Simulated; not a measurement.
## Electronic structure of ClGeH3O2···PH3 in real space

The calculation's input:

```
crystal:
  periodic: [false, false, false]
  atoms:
    - { symbol: Ge, position_ang: [-0.060776, -0.165907, -0.039205] }
    - { symbol: Cl, position_ang: [-0.214127, -0.560409, 2.120555] }
    - { symbol: O, position_ang: [1.590775, -0.179396, -0.569027] }
    - { symbol: H, position_ang: [2.099282, -0.94158, -0.329549] }
    - { symbol: O, position_ang: [-0.776107, 1.355901, -0.469478] }
    - { symbol: H, position_ang: [-1.722261, 1.386724, -0.497852] }
    - { symbol: H, position_ang: [-0.849852, -1.305216, -0.672245] }
    - { symbol: P, position_ang: [1.708917, 2.616855, 1.149096] }
    - { symbol: H, position_ang: [2.740094, 1.684184, 1.382078] }
    - { symbol: H, position_ang: [1.541949, 2.325652, -0.210197] }
    - { symbol: H, position_ang: [0.672206, 1.815492, 1.670523] }
basis:
  gaussian: { orbitals: def2-SVP }
hamiltonian:
  xc: hf
relax:
  f_tol: 0.03
  max_steps: 50
output:
  orbitals: {}
```

Run with:

```sh
dft run input.yaml --threads 4 --pin off --max-ram 5120MiB --backend cpu --events-out ev --progress --plain --runs-dir out
```

The fields are those of the run's last geometry, not of the input's.

All numbers below come from an electronic-structure code, RHF/def2-SVP.

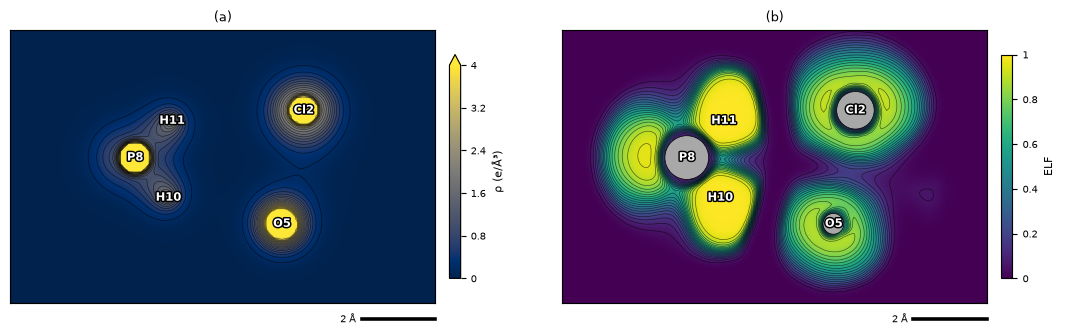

Figure 1. (a) total electron density; (b) ELF on the plane of atoms H10, P8 and H11. Grey discs cover the atomic cores in the ELF map.

Question: Read the bonding off the picture.

Answer:
- The plane passes through Cl, O, P and H nuclei.
- P–H (1.41 Å): ρ is about 1.1 e/Å³ halfway; the ELF climbs to about 1 towards the hydrogen, as it does in any bond to H.
- The ELF also peaks beside O5, P8 and Cl2, away from the bonds: lone-pair regions.

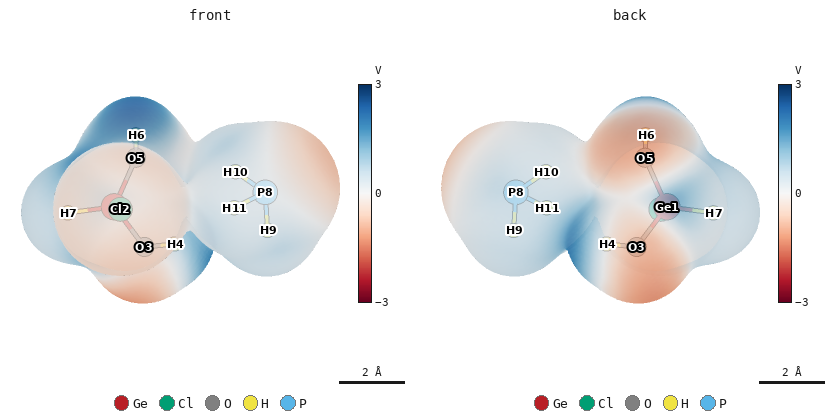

Figure 2. The molecular electrostatic potential painted on the density surface at 0.001 e/bohr³, seen from the front and from behind; red is negative and blue positive.

Question: Which sites attract a positive test charge, and which a negative one?

Answer: A positive charge is drawn to the negative regions and a negative charge to the positive ones. The most negative region (about −1.3 V, or −30 kcal/mol for a unit charge) lies over O3, the most positive (about +2.3 V, or +53 kcal/mol for a unit charge) over H6. O3 is a likely acceptor of a hydrogen bond.

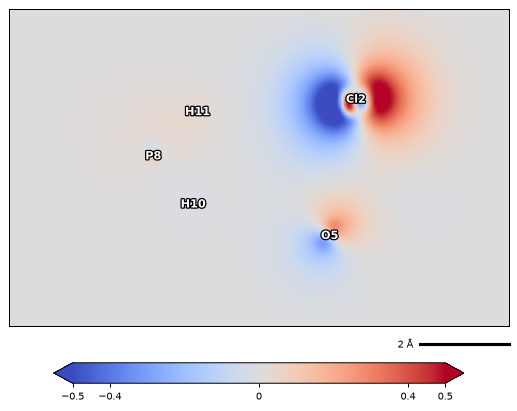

Figure 3. The HOMO−1 on the plane of atoms H10, P8 and H11 (values in Å⁻³ᐟ²; the overall sign is arbitrary).

Question: Where does this orbital lie, and at what energy?

Answer: Its weight (Hirshfeld) is mainly on Cl2 (about 80 %) and Ge1 (about 10 %); largely a lone pair of Cl2. Its energy is −12.57 eV.

Run time: the run behind this (11 atoms in its input) took 51 s (wall time) on 4 threads of AMD EPYC 7B13 (Zen 3), with a peak memory of 0.34 GiB. The host was shared with other jobs. The program was a development build.
